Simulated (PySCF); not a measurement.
# CH9OP3Pd: geometry relaxation

System: CH9OP3Pd (Pd(PH3)3(CO)), SMILES [O+]#[C-]->[Pd](<-[PH3])(<-[PH3])<-[PH3].
Method: PBE0-D3(BJ)/def2-SVP geometry optimisation, gas phase (PySCF 2.14.0).

It belongs to a series of runs on one base structure; here: 3 CO to PH3.

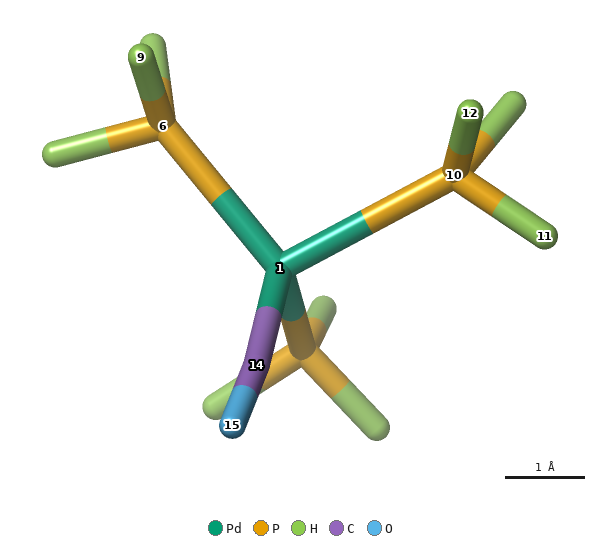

*The input geometry (stick view, seen at a tilt; atoms are numbered from 1 in the order of the input). Sticks mark near contacts.*

Bond lengths as drawn: C–O 1.16 Å, C–Pd 1.94 Å, H–P 1.32 to 1.43 Å and P–Pd 2.38 to 2.52 Å.

### Input
```
{"job": {"xc": "PBE0", "basis": "def2-SVP", "d3": "d3bj", "grid": 1, "maxiter": 30, "shake": 0.03, "kind": "geom"}, "charge": 0, "multiplicity": 1}
Pd    -0.230980    -0.583330    -0.217590
P     -0.185470    -0.325400     2.179470
H      0.400730     0.611910     2.972390
H      0.428270    -1.375120     2.903160
H     -1.351460    -0.277310     2.887920
P      2.025130    -0.273690    -0.909990
H      2.893370    -1.383010    -0.672840
H      3.075350     0.636550    -0.583610
H      2.345630    -0.219530    -2.193850
P     -1.279420     1.614120    -0.861430
H     -2.639020     1.814600    -0.576250
H     -1.425120     1.886870    -2.221720
H     -1.029700     2.969510    -0.637630
C     -1.268470    -2.090900    -0.853310
O     -1.791590    -3.081370    -1.170710
```

The first line tells a small driver script what to run in PySCF; the rest is the geometry in Å.

Machine: 1 CPU thread, shared host.

Run as:
```bash
OMP_NUM_THREADS=1 python <driver script> task.json out
```

### Output
```
step   0  E = -1269.77799621  max force = 0.053620
step   1  E = -1269.79245653  max force = 0.013806
step   2  E = -1269.79371000  max force = 0.011640
step   3  E = -1269.79521445  max force = 0.004213
step   4  E = -1269.79542248  max force = 0.002786
step   5  E = -1269.79552904  max force = 0.000741
step   6  E = -1269.79554298  max force = 0.000530
step   7  E = -1269.79556289  max force = 0.001067
step   8  E = -1269.79556327  max force = 0.000937
step   9  E = -1269.79556695  max force = 0.000497
step  10  E = -1269.79556950  max force = 0.000366
optimisation converged
```

### Trajectory as extended XYZ (Å, eV, eV/Å), 7 of the 11 frames kept, from step=0 to step=10
```
15
Properties=species:S:1:pos:R:3:forces:R:3 step=0 energy=-34552.41922
Pd   -0.2310   -0.5833   -0.2176   -0.4557   0.4015   0.0424
P    -0.1855   -0.3254    2.1795    0.5862  -1.0898  -1.6385
H     0.4007    0.6119    2.9724    0.8001   1.3501   0.7054
H     0.4283   -1.3751    2.9032   -0.1135  -0.2762   0.1238
H    -1.3515   -0.2773    2.8879   -1.2803  -0.1579   0.7461
P     2.0251   -0.2737   -0.9100   -0.1865  -0.5818   2.3632
H     2.8934   -1.3830   -0.6728   -0.1206  -0.0560   0.0422
H     3.0753    0.6365   -0.5836   -0.2266   0.2534   0.2605
H     2.3456   -0.2195   -2.1938    0.4579   0.1039  -2.7573
P    -1.2794    1.6141   -0.8614    0.2508  -0.6867   0.2394
H    -2.6390    1.8146   -0.5763   -0.5403  -0.1334   0.0831
H    -1.4251    1.8869   -2.2217   -0.1274  -0.1088  -0.7623
H    -1.0297    2.9695   -0.6376    0.4606   0.6774   0.4157
C    -1.2685   -2.0909   -0.8533   -0.3011  -1.5422  -0.4241
O    -1.7916   -3.0814   -1.1707    0.7965   1.8464   0.5604
15
Properties=species:S:1:pos:R:3:forces:R:3 step=2 energy=-34552.84681
Pd   -0.2405   -0.5426   -0.2091   -0.0845   0.5986   0.1264
P    -0.1828   -0.3369    2.1766   -0.0194  -0.1113  -0.0083
H     0.4480    0.6906    2.9475   -0.0331  -0.0397  -0.0661
H     0.3920   -1.4094    2.9181   -0.0023   0.0308   0.0371
H    -1.3997   -0.3137    2.9234    0.0596   0.0203  -0.0203
P     2.0109   -0.3063   -0.9132    0.0620  -0.2248  -0.1791
H     2.8776   -1.4108   -0.6676    0.0290   0.0284  -0.0098
H     2.9724    0.6745   -0.5224   -0.0629   0.0316   0.0336
H     2.3277   -0.2203   -2.3063   -0.0262   0.0163   0.1207
P    -1.2690    1.5968   -0.8696   -0.0690  -0.1370  -0.0973
H    -2.6543    1.7776   -0.5804    0.0386   0.0058   0.0098
H    -1.4198    1.8383   -2.2680    0.0163   0.0122   0.0469
H    -0.9248    2.9528   -0.5679    0.0483  -0.0829   0.0340
C    -1.2178   -2.0537   -0.8463    0.1488  -0.1192   0.0259
O    -1.7526   -3.0130   -1.1709   -0.1050  -0.0292  -0.0536
15
Properties=species:S:1:pos:R:3:forces:R:3 step=3 energy=-34552.88775
Pd   -0.2683   -0.4881   -0.2074    0.0338   0.0995   0.0329
P    -0.1857   -0.3435    2.1576   -0.0616  -0.0212   0.0460
H     0.4523    0.7116    2.8799    0.0010  -0.0433  -0.0060
H     0.3896   -1.3916    2.9328    0.0426   0.0200   0.0149
H    -1.3872   -0.2939    2.9262    0.0228   0.0253  -0.0282
P     1.9875   -0.3463   -0.9135   -0.1385   0.0237  -0.1338
H     2.8892   -1.4193   -0.6689    0.0849   0.0260   0.0021
H     2.8670    0.6905   -0.4857    0.0891  -0.0384  -0.0025
H     2.3070   -0.2164   -2.3017    0.0127  -0.0154   0.1226
P    -1.2641    1.5641   -0.8796   -0.0004  -0.2167   0.0008
H    -2.6369    1.7806   -0.5713   -0.0065   0.0791  -0.0101
H    -1.3950    1.8386   -2.2701   -0.0083   0.0979  -0.0006
H    -0.8337    2.8723   -0.5127   -0.0159   0.0435  -0.0266
C    -1.2005   -2.0467   -0.8494   -0.0179  -0.0061   0.0457
O    -1.7539   -2.9880   -1.1923   -0.0376  -0.0739  -0.0572
15
Properties=species:S:1:pos:R:3:forces:R:3 step=5 energy=-34552.89631
Pd   -0.2851   -0.4838   -0.2057    0.0140  -0.0289  -0.0079
P    -0.1880   -0.3495    2.1609    0.0050   0.0074   0.0006
H     0.4627    0.7052    2.8683    0.0048   0.0086   0.0005
H     0.4036   -1.3852    2.9415   -0.0031  -0.0045  -0.0063
H    -1.3806   -0.2843    2.9381   -0.0046  -0.0009   0.0067
P     1.9777   -0.3607   -0.9137   -0.0088   0.0135   0.0381
H     2.8942   -1.4237   -0.6649   -0.0136  -0.0099  -0.0005
H     2.8775    0.6603   -0.4830    0.0010  -0.0011  -0.0062
H     2.3159   -0.2342   -2.2912    0.0064   0.0019  -0.0263
P    -1.2743    1.5604   -0.8890   -0.0085  -0.0108  -0.0115
H    -2.6397    1.8282   -0.5817   -0.0002   0.0105  -0.0001
H    -1.3984    1.8838   -2.2713    0.0021   0.0076  -0.0010
H    -0.8172    2.8582   -0.5105    0.0094  -0.0011   0.0084
C    -1.2153   -2.0564   -0.8480   -0.0157  -0.0008   0.0193
O    -1.7657   -2.9943   -1.2058    0.0116   0.0085  -0.0138
15
Properties=species:S:1:pos:R:3:forces:R:3 step=7 energy=-34552.89723
Pd   -0.2996   -0.4896   -0.2038   -0.0196  -0.0193  -0.0045
P    -0.1921   -0.3441    2.1631    0.0025   0.0189  -0.0063
H     0.4749    0.7102    2.8570   -0.0042  -0.0063  -0.0009
H     0.4014   -1.3816    2.9395   -0.0035  -0.0018   0.0005
H    -1.3759   -0.2670    2.9536    0.0044  -0.0017   0.0017
P     1.9596   -0.3785   -0.9094    0.0295  -0.0036  -0.0211
H     2.8572   -1.4576   -0.6612   -0.0076  -0.0033  -0.0004
H     2.8784    0.6269   -0.4810   -0.0111  -0.0016   0.0078
H     2.3035   -0.2567   -2.2881   -0.0136  -0.0050   0.0126
P    -1.2645    1.5663   -0.8899   -0.0043   0.0549   0.0056
H    -2.6225    1.8769   -0.5868    0.0047  -0.0135   0.0009
H    -1.3712    1.9199   -2.2669    0.0070  -0.0165   0.0028
H    -0.7713    2.8448   -0.4889    0.0052  -0.0107   0.0034
C    -1.2345   -2.0569   -0.8543    0.0104   0.0057   0.0074
O    -1.7762   -2.9890   -1.2390    0.0003   0.0040  -0.0095
15
Properties=species:S:1:pos:R:3:forces:R:3 step=8 energy=-34552.89724
Pd   -0.3070   -0.4922   -0.2032   -0.0298  -0.0048   0.0000
P    -0.1957   -0.3404    2.1634    0.0001   0.0134  -0.0057
H     0.4798    0.7121    2.8519   -0.0049  -0.0086  -0.0001
H     0.3962   -1.3800    2.9381   -0.0017   0.0001   0.0033
H    -1.3750   -0.2565    2.9600    0.0046  -0.0008  -0.0014
P     1.9506   -0.3906   -0.9074    0.0258  -0.0143  -0.0346
H     2.8363   -1.4799   -0.6612    0.0007   0.0009  -0.0006
H     2.8782    0.6057   -0.4775   -0.0073  -0.0021   0.0089
H     2.2945   -0.2702   -2.2866   -0.0134  -0.0040   0.0213
P    -1.2561    1.5731   -0.8869    0.0063   0.0482   0.0145
H    -2.6109    1.9005   -0.5869    0.0037  -0.0139   0.0003
H    -1.3518    1.9371   -2.2619    0.0057  -0.0154   0.0019
H    -0.7457    2.8408   -0.4742   -0.0005  -0.0053  -0.0010
C    -1.2444   -2.0539   -0.8613    0.0137   0.0049   0.0000
O    -1.7818   -2.9817   -1.2623   -0.0030   0.0018  -0.0069
15
Properties=species:S:1:pos:R:3:forces:R:3 step=10 energy=-34552.89741
Pd   -0.3103   -0.4920   -0.2033   -0.0188   0.0064   0.0042
P    -0.2001   -0.3381    2.1632    0.0014  -0.0011  -0.0003
H     0.4791    0.7118    2.8514   -0.0008  -0.0022   0.0010
H     0.3872   -1.3791    2.9396   -0.0008   0.0000   0.0024
H    -1.3785   -0.2490    2.9603   -0.0012   0.0003  -0.0022
P     1.9481   -0.4022   -0.9074    0.0005  -0.0147  -0.0080
H     2.8276   -1.4970   -0.6651    0.0041   0.0007  -0.0010
H     2.8793    0.5887   -0.4736    0.0018  -0.0020   0.0016
H     2.2887   -0.2800   -2.2862   -0.0009   0.0014   0.0035
P    -1.2481    1.5812   -0.8797    0.0174   0.0068   0.0148
H    -2.6028    1.9089   -0.5815   -0.0007  -0.0029  -0.0034
H    -1.3376    1.9440   -2.2550   -0.0010  -0.0012  -0.0005
H    -0.7337    2.8453   -0.4626   -0.0026   0.0056  -0.0024
C    -1.2483   -2.0475   -0.8713    0.0018   0.0020  -0.0041
O    -1.7834   -2.9711   -1.2849   -0.0004   0.0009  -0.0055
```

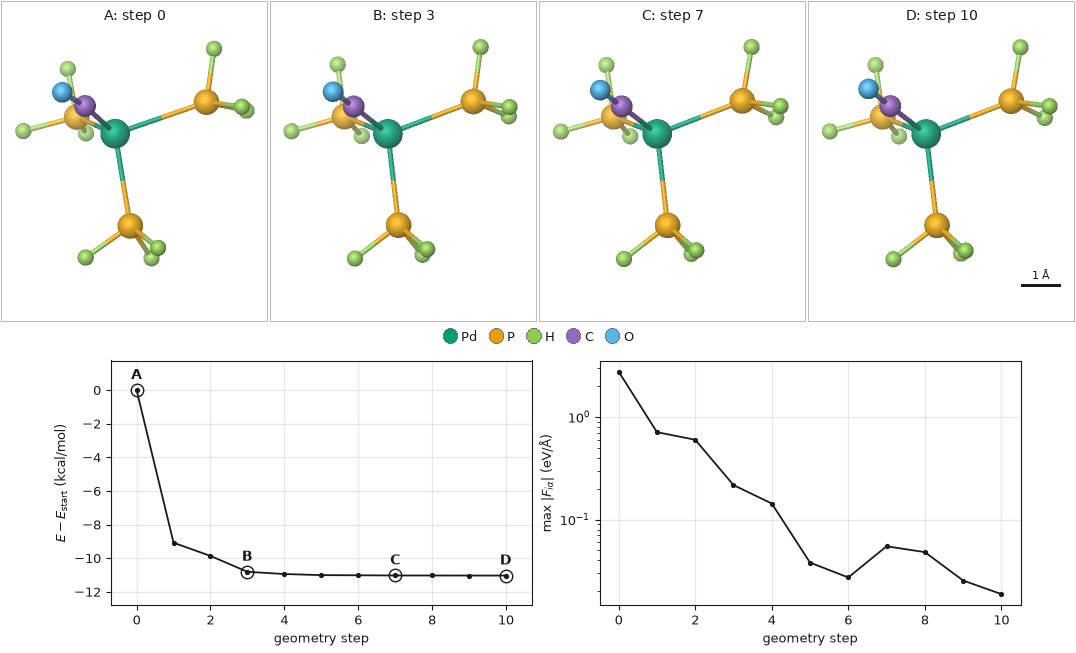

*Frames of the relaxation (ball-and-stick view, seen at a tilt) above the curves, on which the letters mark them (steps are counted from 0).*

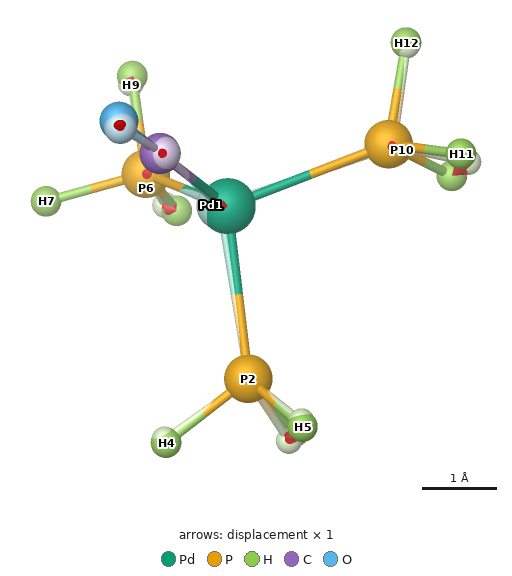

*Start (faint) and end (solid) with the displacements as red arrows, at true length (ball-and-stick view, seen at a tilt). The two geometries are laid on each other by the best rigid fit.*

After 10 geometry steps the energy has fallen by 11.0 kcal/mol. Largest force component: 2.8 eV/Å at the start, 0.019 eV/Å at the end. H13 moves most after the best rigid fit: 0.30 Å. Largest moves by element: H 0.30 Å, O 0.15 Å, Pd 0.10 Å, P 0.10 Å, C 0.08 Å. Among the contacts that change: Pd1–P10 2.518 → 2.374 Å, P6–H9 1.324 → 1.425 Å, P2–H3 1.360 → 1.427 Å, P2–H5 1.365 → 1.426 Å. Among the angles that change: Pd1–P10–H13 137.0° → 123.2°, Pd1–P6–H8 135.5° → 123.9°, Pd1–P2–H3 131.4° → 123.4°. (Atoms are counted from 1 in the order of the input.)

### Summary

- outcome: converged
- total energy: −1269.795569 hartree
- dipole moment: 3.12 D
- point group: C1
- wall time: 2.7 min
- peak memory: 0.65 GiB

Hardware used: one thread of Arm Neoverse V1. The machine was shared with other jobs.
